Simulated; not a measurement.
**SO₂F₂: single-point calculation**

System: SO₂F₂, multiplicity 3.
Method: MP2/6-311+G**, UHF.

The geometry is that of the parent species in another charge or spin state. The geometry comes from this level: PBE0-D4/def2-TZVP.

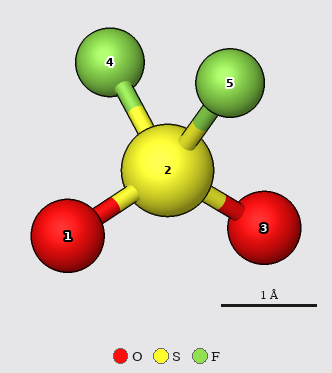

**Figure 1.** The structure as given in the input (ball-and-stick view, seen at a tilt; atoms are numbered from 1 in the order of the input). Bond lengths as drawn: F–S 1.54 Å and O–S 1.40 Å.

Input file
```yaml
crystal:
  periodic: [false, false, false]
  atoms:
    - {symbol: O, position_ang: [-0.388200, -0.151100, 1.421700]}
    - {symbol: S, position_ang: [0.070900, -0.096900, 0.095900]}
    - {symbol: O, position_ang: [1.129600, -0.862200, -0.418700]}
    - {symbol: F, position_ang: [-1.140900, -0.267600, -0.837400]}
    - {symbol: F, position_ang: [0.328600, 1.377800, -0.261400]}
basis:
  gaussian:
    orbitals: 6-311+G_st__st_-spherical.json
magnetization:
  spin_polarized: true
  initial_magnetization: 2
correlation:
  method: mp2
  frozen_orbitals: {F: 1, O: 1, S: 5}
accuracy: high
```

Run as:
```bash
dft run molecule.yaml --threads 1 --pin off --max-ram 3480MiB --events-out events.jsonl --progress --plain --runs-dir runs
```

Output
```
Functional definition: HF
  name "HF"
  exchange = exact_x
  correlation = 0
2147 factors; integrals over basis functions are off by at most 4.1e-9 eV
mean field evaluation 1: about -20289.1711 eV, gradient 3.6e1 eV
mean field evaluation 2: about -20289.1893 eV, gradient 3.7e1 eV
mean field evaluation 4: about -20294.1778 eV, gradient 3.5e0 eV
mean field evaluation 8: about -20294.4287 eV, gradient 4.7e-1 eV
mean field evaluation 16: about -20294.4605 eV, gradient 3.8e-2 eV
mean field evaluation 32: about -20294.7319 eV, gradient 1.1e-3 eV
mean field evaluation 64: about -20294.7311 eV, gradient 6.4e-2 eV
mean field evaluation 96: about -20291.6538 eV, gradient 4.8e0 eV
mean field evaluation 128: about -20294.7310 eV, gradient 2.8e-8 eV
mean field evaluation 160: about -20294.6626 eV, gradient 2.0e-1 eV
mean field evaluation 192: about -20294.4604 eV, gradient 2.6e-3 eV
mean field -20294.73190963 eV, -745.8176414157 hartree, gradient 2.8e-8 eV, S^2 2.040593; 15 other end points of the search recorded, 0 dependent functions left out
9 core orbitals not correlated: weight in the atoms' cores, before any rotation towards them, 1.000 or more for the frozen orbitals, at most 0.000 for the correlated occupied ones
reference -20294.73190963 eV, -745.8176414157 hartree; 17, 15 occupied and 92, 94 virtual orbitals, 2147 factors
second order -25.26818295 eV of doubles, -0.00000000 eV of singles
Total energy: -20320.00009258 eV, -746.7462300116 hartree
```

Results in brief

```csv
quantity,value
outcome,converged
total energy,−746.746230 hartree
SCF energy,−745.817641 hartree
MP2 energy,−746.746230 hartree
correlation energy,−0.928589 hartree
basis functions,118
⟨S²⟩,2.041
SCF solution under orbital rotations,stable
hardware,"1 thread of Arm Neoverse V2, 24 GiB of memory available, shared host"
wall time,56 s
peak memory,0.47 GiB
```
